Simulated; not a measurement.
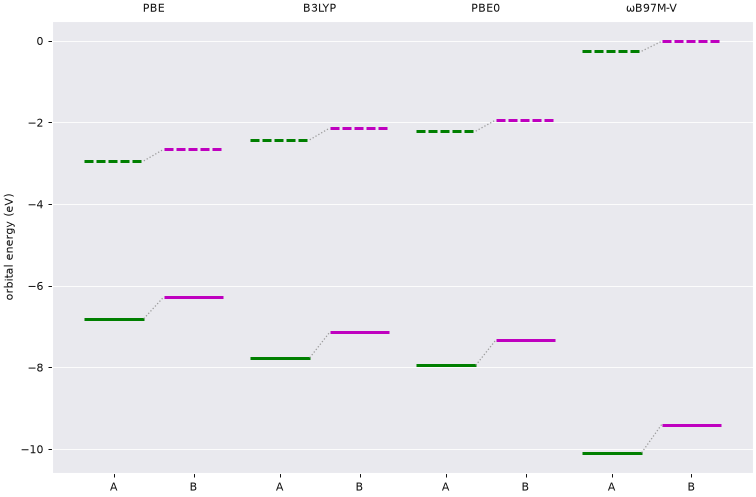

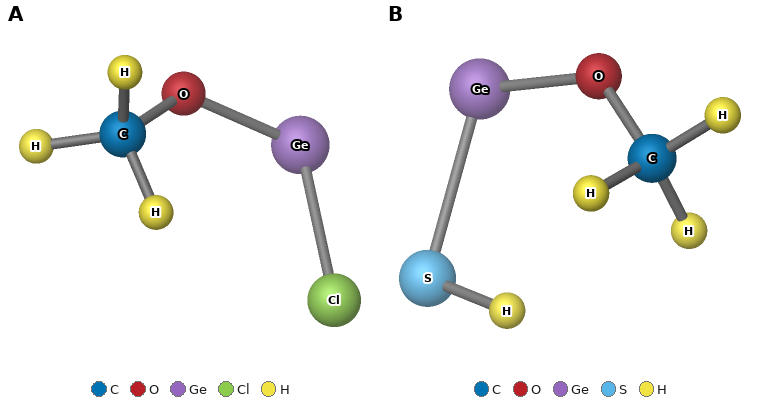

One change: A, CH₃ClGeO (SMILES C[O][Ge][Cl]), becomes B, CH₄GeOS (SMILES C[O][Ge][SH]). Cl on Ge is replaced by SH. HOMO (solid) and LUMO (dashed) computed in def2-TZVPP at PBE0-D4/def2-TZVP geometries, both minima by their frequencies, gas phase.

What does the change do to HOMO and LUMO?

Answer. PBE: the HOMO rises by 0.53 eV, the LUMO rises by 0.28 eV, and the separation goes from 3.86 to 3.62 eV. B3LYP: the HOMO rises by 0.62 eV, the LUMO rises by 0.29 eV, and the separation goes from 5.34 to 5.00 eV. PBE0: the HOMO rises by 0.61 eV, the LUMO rises by 0.27 eV, and the separation goes from 5.74 to 5.39 eV. ωB97M-V: the HOMO rises by 0.69 eV, the LUMO rises by 0.24 eV, and the separation goes from 9.83 to 9.39 eV.

Do the functionals agree on the effect?

Answer. They agree on the direction for both levels; the HOMO shift lies between 0.53 and 0.69 eV and the LUMO shift between 0.24 and 0.29 eV, while the separations themselves differ by up to 6.0 eV between functionals.

Known limits of this run: one conformer of each flexible molecule.
